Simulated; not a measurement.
Geometry relaxation of GaH2ClO (part 1 of 2)

- system: GaH2ClO
- method: RKS PBE/def2-SVP

The input holds or restrains some coordinates. It belongs to a series of runs on one base structure; here: pulled along the bonds that form and break, towards end B. Figures and captions count atoms from 1; the log counts them from 0 in places.

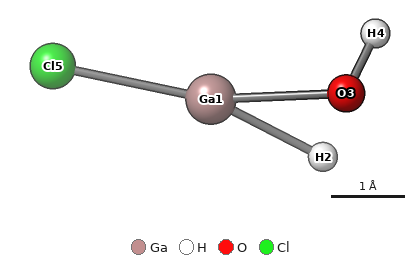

*The starting structure (ball-and-stick view, seen at a tilt; atoms are numbered from 1 in the order of the input). Sticks mark near contacts.*

**Summary**

| quantity | value |
| --- | --- |
| outcome | converged under the restraints of the input |
| total energy | −66954.5123 eV |
| mean-field energy | −66954.5123 eV |
| largest force (length of the vector) at the end, held atoms and coordinates included | 0.809 eV/Å |
| hardware | 1 thread of Arm Neoverse V1, 24 GiB of memory available, shared host |
| wall time | 39 s |
| peak memory | 0.14 GiB |

**The input**
```yaml
crystal:
  periodic: [false, false, false]
  atoms:
    - { symbol: Ga, position_ang: [0.0, 0.0, 0.0] }
    - { symbol: H, position_ang: [1.0752, 0.0, 1.406] }
    - { symbol: O, position_ang: [1.9596, 0.0, 0.3462] }
    - { symbol: H, position_ang: [2.2595, -0.9519, 0.1913] }
    - { symbol: Cl, position_ang: [-1.9398, 0.0, -1.12] }
basis:
  gaussian: { orbitals: def2-SVP }
hamiltonian:
  xc: pbe
relax:
  f_tol: 0.15
  max_steps: 25
  restrain:
    - { distance: [1, 2], at: 1.01, k: 30.0 }
    - { distance: [0, 1], at: 2.77, k: 30.0 }
    - { distance: [0, 2], at: 2.99, k: 30.0 }
output:
  orbitals: {}
```

Launched with:
```bash
dft run input.yaml --threads 1 --pin off --max-ram 2048MiB --backend cpu --events-out ev --progress --plain --runs-dir out
```

**Output**
```
The last accepted step is kept in [file] (removed where the run ends without a failure and the disk answers)
Engine: dft, aarch64-unknown-linux-gnu
Functional definition: PBE
  parameter kappa = 0.804
  parameter beta = 0.06672455060314922
  exchange = pbe_x(kappa = kappa, mu = beta*pi^2/3)
  correlation = pbe_c(beta = beta)
809 factors; their error is unknown
mean field evaluation 1: about -66944.7543 eV, gradient 6.4e1 eV
mean field evaluation 2: about -66822.8069 eV, gradient 2.0e2 eV
mean field evaluation 4: about -66949.4419 eV, gradient 3.0e1 eV
mean field evaluation 8: about -66952.2188 eV, gradient 2.7e-1 eV
mean field evaluation 16: about -66952.1796 eV, gradient 1.2e-4 eV
mean field -66952.17961956 eV, -2460.4472192015 hartree, gradient 3.2e-5 eV, S^2 0.000000; 0 other end points of the search recorded, 0 dependent functions left out
the calculation of the forces begins
reference -66952.17965331 eV, -2460.4472204419 hartree; 29, 29 occupied and 45, 45 virtual orbitals, 809 factors
relax step   1: F+E_penalty+E_count = -66952.17961956 eV  Δ(F+E_penalty+E_count) = +0.000e0 eV  max|allowed force component| = 1.683e0 eV/Å  E_restraint = 32.05896383 eV  max|allowed force component, restraints' pulls added| = 4.945e1 eV/Å  Δτ_max = 0.0000 Å  (28 SCF iters, accepted)
  distance H 1 - O 2 = 1.3803 Å
  distance Ga 0 - H 1 = 1.7700 Å
  distance Ga 0 - O 2 = 1.9899 Å
these checks for a lower state are left out or cut short: starts, cluster_reference, orbital_swaps, neighbouring_geometries, increment
809 factors; their error is unknown
mean field -66952.17524466 eV, -2460.4470584269 hartree, gradient 1.1e-5 eV, S^2 0.000000; 0 other end points of the search recorded, 0 dependent functions left out
[... from here on the field's lines of each further geometry are left out, up to the last ...]
relax step   2: F+E_penalty+E_count = -66952.17524466 eV  Δ(F+E_penalty+E_count) = +4.375e-3 eV  max|allowed force component| = 3.082e0 eV/Å  E_restraint = 17.51259500 eV  max|allowed force component, restraints' pulls added| = 3.424e1 eV/Å  Δτ_max = 0.1926 Å  (35 SCF iters, accepted)
relax step   3: F+E_penalty+E_count = -66952.15279886 eV  Δ(F+E_penalty+E_count) = +2.245e-2 eV  max|allowed force component| = 6.432e0 eV/Å  E_restraint = 6.49304230 eV  max|allowed force component, restraints' pulls added| = 1.683e1 eV/Å  Δτ_max = 0.1949 Å  (33 SCF iters, accepted)
relax step   4: F+E_penalty+E_count = -66953.20266885 eV  Δ(F+E_penalty+E_count) = -1.050e0 eV  max|allowed force component| = 5.862e0 eV/Å  E_restraint = 0.96459569 eV  max|allowed force component, restraints' pulls added| = 5.862e0 eV/Å  Δτ_max = 0.1933 Å  (31 SCF iters, accepted)
relax step   5: F+E_penalty+E_count = -66954.09766164 eV  Δ(F+E_penalty+E_count) = -8.950e-1 eV  max|allowed force component| = 2.017e0 eV/Å  E_restraint = 0.03761027 eV  max|allowed force component, restraints' pulls added| = 2.017e0 eV/Å  Δτ_max = 0.1950 Å  (33 SCF iters, accepted)
relax step   6: F+E_penalty+E_count = -66954.28967754 eV  Δ(F+E_penalty+E_count) = -1.920e-1 eV  max|allowed force component| = 1.111e0 eV/Å  E_restraint = 0.00707808 eV  max|allowed force component, restraints' pulls added| = 1.111e0 eV/Å  Δτ_max = 0.1952 Å  (30 SCF iters, accepted)
relax step   7: F+E_penalty+E_count = -66954.36291030 eV  Δ(F+E_penalty+E_count) = -7.323e-2 eV  max|allowed force component| = 6.006e-1 eV/Å  E_restraint = 0.01391350 eV  max|allowed force component, restraints' pulls added| = 8.845e-1 eV/Å  Δτ_max = 0.1999 Å  (31 SCF iters, accepted)
relax step   8: F+E_penalty+E_count = -66954.41529399 eV  Δ(F+E_penalty+E_count) = -5.238e-2 eV  max|allowed force component| = 5.319e-1 eV/Å  E_restraint = 0.01014599 eV  max|allowed force component, restraints' pulls added| = 5.903e-1 eV/Å  Δτ_max = 0.1993 Å  (31 SCF iters, accepted)
relax step   9: F+E_penalty+E_count = -66954.44089467 eV  Δ(F+E_penalty+E_count) = -2.560e-2 eV  max|allowed force component| = 4.743e-1 eV/Å  E_restraint = 0.00673933 eV  max|allowed force component, restraints' pulls added| = 1.892e-1 eV/Å  Δτ_max = 0.1008 Å  (27 SCF iters, accepted)
relax step  10: F+E_penalty+E_count = -66954.46805167 eV  Δ(F+E_penalty+E_count) = -2.716e-2 eV  max|allowed force component| = 6.568e-1 eV/Å  E_restraint = 0.00696644 eV  max|allowed force component, restraints' pulls added| = 4.963e-1 eV/Å  Δτ_max = 0.1961 Å  (31 SCF iters, accepted)
relax step  11: F+E_penalty+E_count = -66954.48708716 eV  Δ(F+E_penalty+E_count) = -1.904e-2 eV  max|allowed force component| = 6.051e-1 eV/Å  E_restraint = 0.00677289 eV  max|allowed force component, restraints' pulls added| = 3.030e-1 eV/Å  Δτ_max = 0.1908 Å  (27 SCF iters, accepted)
relax step  12: F+E_penalty+E_count = -66954.48331559 eV  Δ(F+E_penalty+E_count) = +3.772e-3 eV  max|allowed force component| = 8.594e-1 eV/Å  E_restraint = 0.00700746 eV  max|allowed force component, restraints' pulls added| = 8.150e-1 eV/Å  Δτ_max = 0.1673 Å  (28 SCF iters, rejected (line search))
relax step  13: F+E_penalty+E_count = -66954.49536519 eV  Δ(F+E_penalty+E_count) = -8.278e-3 eV  max|allowed force component| = 5.694e-1 eV/Å  E_restraint = 0.00709344 eV  max|allowed force component, restraints' pulls added| = 2.242e-2 eV/Å  Δτ_max = 0.0741 Å  (27 SCF iters, accepted)
relax step  14: F+E_penalty+E_count = -66954.49636741 eV  Δ(F+E_penalty+E_count) = -1.002e-3 eV  max|allowed force component| = 5.913e-1 eV/Å  E_restraint = 0.00623530 eV  max|allowed force component, restraints' pulls added| = 3.022e-1 eV/Å  Δτ_max = 0.0975 Å  (28 SCF iters, accepted)
relax step  15: F+E_penalty+E_count = -66954.49878835 eV  Δ(F+E_penalty+E_count) = -2.421e-3 eV  max|allowed force component| = 5.733e-1 eV/Å  E_restraint = 0.00640636 eV  max|allowed force component, restraints' pulls added| = 1.965e-1 eV/Å  Δτ_max = 0.0401 Å  (23 SCF iters, accepted)
relax step  16: F+E_penalty+E_count = -66954.50337369 eV  Δ(F+E_penalty+E_count) = -4.585e-3 eV  max|allowed force component| = 5.201e-1 eV/Å  E_restraint = 0.00787541 eV  max|allowed force component, restraints' pulls added| = 8.803e-2 eV/Å  Δτ_max = 0.0603 Å  (28 SCF iters, accepted)
relax step  17: F+E_penalty+E_count = -66954.48161354 eV  Δ(F+E_penalty+E_count) = +2.176e-2 eV  max|allowed force component| = 1.194e0 eV/Å  E_restraint = 0.01534515 eV  max|allowed force component, restraints' pulls added| = 1.428e0 eV/Å  Δτ_max = 0.1953 Å  (29 SCF iters, rejected (line search))
relax step  18: F+E_penalty+E_count = -66954.50571539 eV  Δ(F+E_penalty+E_count) = -2.342e-3 eV  max|allowed force component| = 5.013e-1 eV/Å  E_restraint = 0.00756244 eV  max|allowed force component, restraints' pulls added| = 1.530e-1 eV/Å  Δτ_max = 0.0953 Å  (27 SCF iters, accepted)
relax step  19: F+E_penalty+E_count = -66954.50828423 eV  Δ(F+E_penalty+E_count) = -2.569e-3 eV  max|allowed force component| = 4.916e-1 eV/Å  E_restraint = 0.00774251 eV  max|allowed force component, restraints' pulls added| = 1.169e-1 eV/Å  Δτ_max = 0.0491 Å  (23 SCF iters, accepted)
relax step  20: F+E_penalty+E_count = -66954.50690208 eV  Δ(F+E_penalty+E_count) = +1.382e-3 eV  max|allowed force component| = 9.037e-1 eV/Å  E_restraint = 0.00653974 eV  max|allowed force component, restraints' pulls added| = 7.743e-1 eV/Å  Δτ_max = 0.1463 Å  (28 SCF iters, rejected (line search))
the calculation of the forces begins
reference -66954.51230718 eV, -2460.5329438906 hartree; 29, 29 occupied and 45, 45 virtual orbitals, 809 factors
relax step  21: F+E_penalty+E_count = -66954.51227583 eV  Δ(F+E_penalty+E_count) = -3.992e-3 eV  max|allowed force component| = 5.596e-1 eV/Å  E_restraint = 0.00746713 eV  max|allowed force component, restraints' pulls added| = 6.739e-2 eV/Å  Δτ_max = 0.0720 Å  (26 SCF iters, accepted)
  distance H 1 - O 2 = 0.9913 Å
  distance Ga 0 - H 1 = 2.7751 Å
  distance Ga 0 - O 2 = 2.9789 Å
809 factors; their error is unknown
mean field evaluation 160: about -66954.5517 eV, gradient 4.2e-2 eV
```

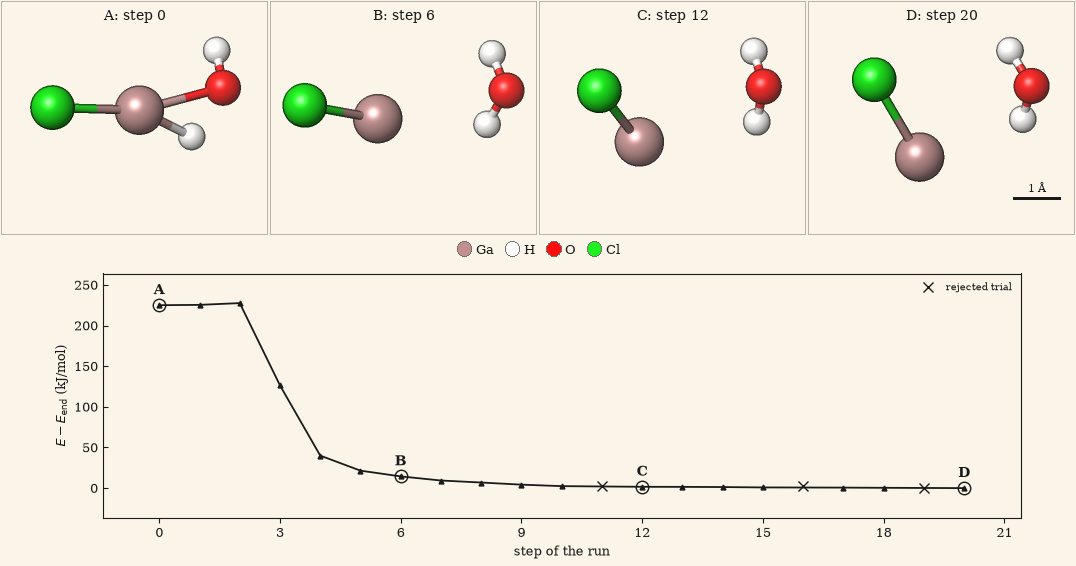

*Frames of the restrained relaxation (ball-and-stick view, seen at a tilt) above the curves, on which the letters mark them (the first geometry is step 0 here and step 1 in the log).*

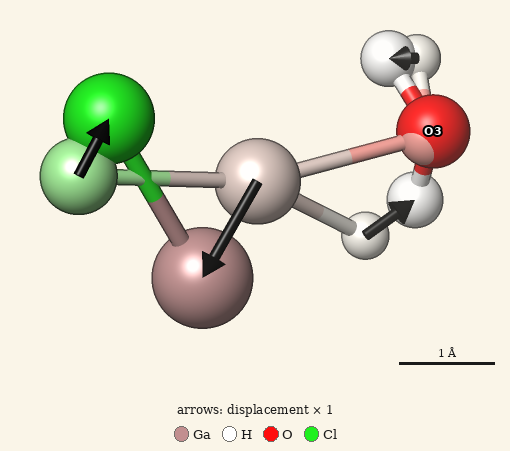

*Start (faint) and end (solid) with the displacements as black arrows, at true length (ball-and-stick view, seen at a tilt). The two geometries are laid on each other by the best rigid fit.*

Ga1 moves most after the best rigid fit: 1.17 Å. By element the largest moves are Ga 1.17 Å, Cl 0.68 Å, H 0.66 Å, O 0.07 Å. Among the contacts that change: Ga1–H2 1.770 → 2.775 Å, Ga1–O3 1.990 → 2.979 Å, H2–O3 1.380 → 0.991 Å, O3–H4 1.010 → 0.979 Å. New bonds form: H2–O3 (1.38 → 0.99 Å). Bonds break: Ga1–H2 (1.77 → 2.78 Å), Ga1–O3 (1.99 → 2.98 Å). After 20 geometry steps the energy has fallen by 225.1 kJ/mol. The largest force component goes from 1.7 to 0.56 eV/Å. The line search rejected the trial steps at points 11, 16, 19 (counted from 0) and went back. (Atoms are counted from 1 in the order of the input.)

```
mean field -66954.51227583 eV, -2460.5329427383 hartree, gradient 9.2e-6 eV, S^2 0.000000; 1 other end points of the search recorded, 0 dependent functions left out
the calculation of the forces begins
reference -66954.51230718 eV, -2460.5329438906 hartree; 29, 29 occupied and 45, 45 virtual orbitals, 809 factors
Total energy: -66954.51230718 eV, -2460.5329438906 hartree
Atom 0 at    -1.000374     0.064623     0.643294 Å, force     0.166631     0.038266    -0.094314 eV/Å
Atom 1 at     1.665206    -0.261944     1.342681 Å, force     0.353587     0.191615    -0.502110 eV/Å
Atom 2 at     1.973349     0.094012     0.470285 Å, force    -0.517832    -0.271813     0.559613 eV/Å
Atom 3 at     2.064788    -0.717851    -0.068320 Å, force    -0.012526     0.055448     0.003077 eV/Å
Atom 4 at    -1.348470    -0.130740    -1.564440 Å, force     0.010140    -0.013516     0.033733 eV/Å
Dipole moment:     0.224032    -0.309474     0.480885 e Å
```

**Trajectory as extended XYZ (Å, eV, eV/Å), 21 frames, from step=1 to step=21**
```
5
Properties=species:S:1:pos:R:3:forces:R:3 step=1 energy=-66952.17962
Ga    0.0000    0.0000    0.0000   -1.6830   0.3261   0.9450
H     1.0752    0.0000    1.4060    0.6489  -0.2190  -0.9218
O     1.9596    0.0000    0.3462    0.8664  -0.7964   0.0786
H     2.2595   -0.9519    0.1913    0.0192   0.7417   0.4022
Cl   -1.9398    0.0000   -1.1200    0.1486  -0.0525  -0.5040
5
Properties=species:S:1:pos:R:3:forces:R:3 step=2 energy=-66952.17525
Ga   -0.1665    0.0025   -0.0966    1.4899   0.1863   2.3738
H     1.1858   -0.0014    1.4518    2.0561  -0.4617  -3.0820
O     2.0266   -0.0015    0.4063   -0.9169  -0.1329   1.9603
H     2.2620   -0.9512    0.1934   -0.1558   0.4262   0.6804
Cl   -1.9534   -0.0003   -1.1314   -2.4733  -0.0179  -1.9325
5
Properties=species:S:1:pos:R:3:forces:R:3 step=3 energy=-66952.15280
Ga   -0.3396    0.0041   -0.1863    5.4472   0.0249   4.1148
H     1.3306   -0.0081    1.4546    3.0032  -0.6349  -3.9534
O     2.0984   -0.0003    0.5106   -1.4945  -0.2644   2.9255
H     2.2579   -0.9474    0.2021   -0.5242   0.8579   1.0108
Cl   -1.9928   -0.0002   -1.1575   -6.4316   0.0164  -4.0977
```
